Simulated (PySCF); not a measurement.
**Run report: C9H10O2, single-point calculation**

System: C9H10O2, SMILES C=Cc1coc(CC)cc1=O.
Method: PBE0/6-31G* single-point energy, gas phase (PySCF 2.14.0).

The geometry comes from this level: GFN2-xTB.

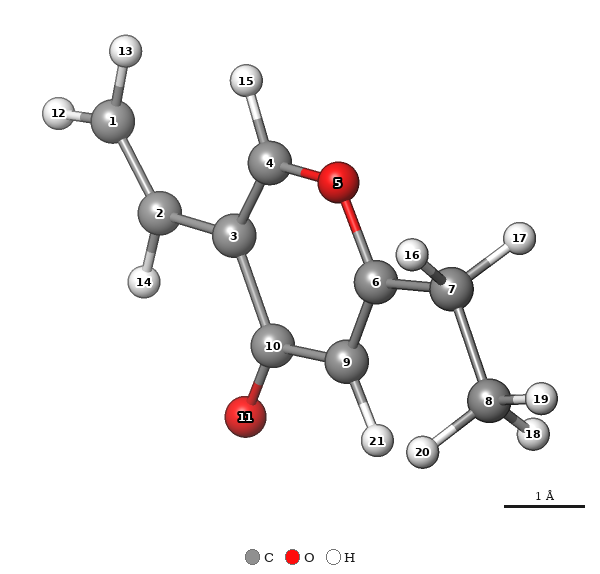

Figure 1. The structure as given in the input (ball-and-stick view, seen at a tilt; atoms are numbered from 1 in the order of the input).

The input
```
{"job": {"xc": "PBE0", "basis": "6-31G*", "kind": "sp"}, "charge": 0, "multiplicity": 1}
C     -3.985170     0.031011     0.971045
C     -3.123905    -0.160358    -0.020183
C     -1.672129    -0.114992     0.059469
C     -0.975690     0.184898     1.177108
O      0.361073     0.229840     1.264761
C      1.096207    -0.042414     0.162250
C      2.567652     0.057616     0.445501
C      3.465156    -0.362339    -0.708900
C      0.521277    -0.353092    -1.013856
C     -0.924234    -0.416823    -1.179413
O     -1.464174    -0.691845    -2.238170
H     -5.046258    -0.026604     0.802443
H     -3.678244     0.248633     1.980325
H     -3.479439    -0.383426    -1.018083
H     -1.438025     0.422919     2.124844
H      2.778048    -0.557875     1.324712
H      2.784654     1.092749     0.726014
H      3.315150     0.281984    -1.570922
H      4.506595    -0.289420    -0.406120
H      3.263860    -1.390018    -0.999583
H      1.118675    -0.566152    -1.883712
```

The first line tells a small driver script what to run in PySCF; the rest is the geometry in Å.

Machine: 1 CPU thread, shared host.

Command:
```bash
OMP_NUM_THREADS=1 python <driver script> task.json out
```

The program's output
```
coarse grid: 18152 points
cycle   1  E = -498.7016195462  dE =  2.042e+00  |g| = 9.399e-01  |ddm| = 4.620e+00
cycle   2  E = -495.9184438226  dE =  2.783e+00  |g| = 2.829e+00  |ddm| = 3.652e+00
cycle   3  E = -498.7734565356  dE = -2.855e+00  |g| = 6.924e-01  |ddm| = 3.504e+00
cycle   4  E = -498.8934921908  dE = -1.200e-01  |g| = 1.921e-01  |ddm| = 7.333e-01
cycle   5  E = -498.8940692410  dE = -5.771e-04  |g| = 1.823e-01  |ddm| = 3.329e-01
cycle   6  E = -498.9019956879  dE = -7.926e-03  |g| = 3.224e-02  |ddm| = 1.945e-01
cycle   7  E = -498.9022405419  dE = -2.449e-04  |g| = 9.645e-03  |ddm| = 4.081e-02
cycle   8  E = -498.9022606730  dE = -2.013e-05  |g| = 2.950e-03  |ddm| = 1.114e-02
cycle   9  E = -498.9022627616  dE = -2.089e-06  |g| = 1.057e-03  |ddm| = 4.177e-03
final grid: 177008 points
cycle  10  E = -498.8044492281  dE = -3.482e-05  |g| = 1.335e-02  |ddm| = 4.131e-02
cycle  11  E = -498.8043795389  dE =  6.969e-05  |g| = 2.310e-02  |ddm| = 3.390e-02
cycle  12  E = -498.8044869078  dE = -1.074e-04  |g| = 3.225e-03  |ddm| = 2.433e-02
cycle  13  E = -498.8044890350  dE = -2.127e-06  |g| = 6.638e-04  |ddm| = 3.401e-03
cycle  14  E = -498.8044891200  dE = -8.497e-08  |g| = 2.131e-04  |ddm| = 7.907e-04
cycle  15  E = -498.8044891289  dE = -8.884e-09  |g| = 8.884e-05  |ddm| = 2.993e-04
cycle  16  E = -498.8044891309  dE = -2.047e-09  |g| = 2.500e-05  |ddm| = 1.210e-04
cycle  17  E = -498.8044891310  dE = -1.467e-10  |g| = 7.553e-06  |ddm| = 2.875e-05
```

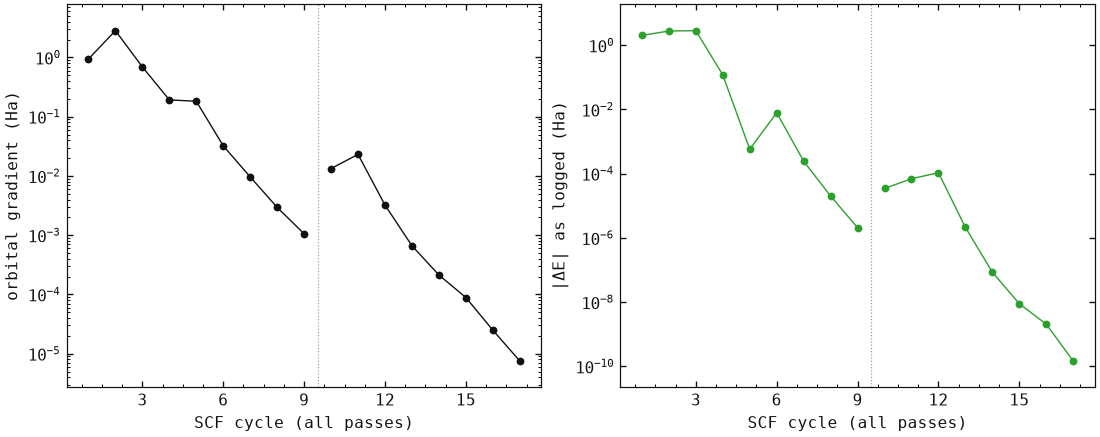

Figure 2. Convergence of the self-consistent field: orbital gradient and size of the energy change against the SCF cycle. The dotted line marks the change from a coarse to the final integration grid. The first 9 cycles use a coarse grid, the final grid takes over at cycle 10, and the field converges after 17 cycles in all.

```
converged SCF energy = -498.8044891310
```

Results in brief

| quantity | value |
| --- | --- |
| outcome | converged |
| total energy | −498.804489 hartree |
| HOMO | −6.44 eV |
| LUMO | −1.00 eV |
| dipole moment | 4.25 D |
| wall time | 24 s |
| peak memory | 0.65 GiB |

Hardware used: one thread of Intel Xeon Platinum 8375C. The machine was shared with other jobs.
